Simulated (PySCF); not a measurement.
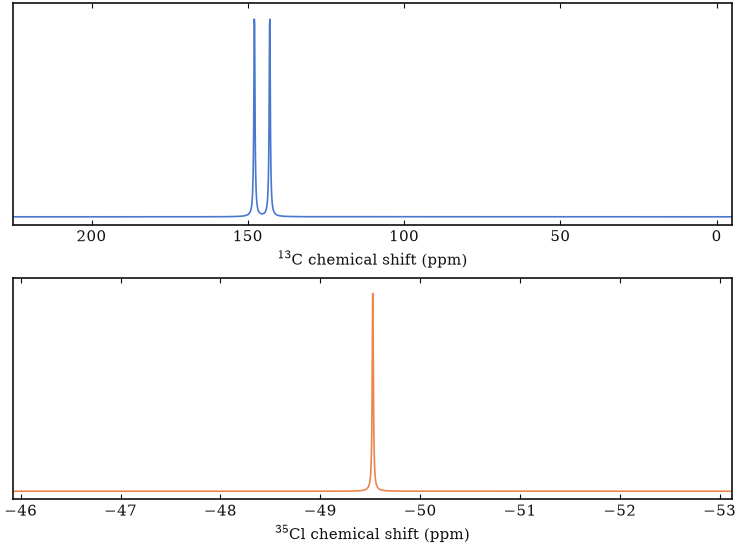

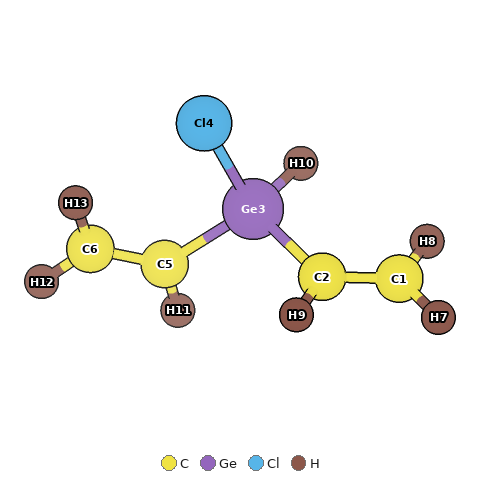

Spectrum and numbered structure of C₄H₇ClGe, SMILES C=[CH][GeH]([Cl])[CH]=C, singlet. GIAO shifts, PBE0/pcSseg-1 (IEF-PCM acetone) with PySCF 2.14.0, at a PBE0-D3(BJ)/def2-SVP geometry (no frequency check), against TMS for ¹³C and HCl for ³⁵Cl computed at the same level (Cl: the usual scale starts at aqueous chloride instead). fully decoupled, line heights follow the number of nuclei, widths are arbitrary (no quadrupolar broadening); values of one conformer, averaged over nuclei that symmetry or rotation about single bonds exchange, these motions taken as fast; other conformers aren't averaged in.

Q: Assign the ¹³C signals to the numbered atoms.

A:
```tsv
δ (ppm)	nuclei	atoms
147.9	2	C1, C6
143.0	2	C2, C5
```

Q: Where does the ³⁵Cl line lie?

A: At −49.5 ppm (Cl4).

Note: relativity, spin-orbit coupling included, is left out, which matters for Ge nuclei and their neighbours.

The PBE0/pcSseg-1 NMR shielding run behind this (13 atoms in its input) took 32 s of wall time on one thread (processor not recorded).
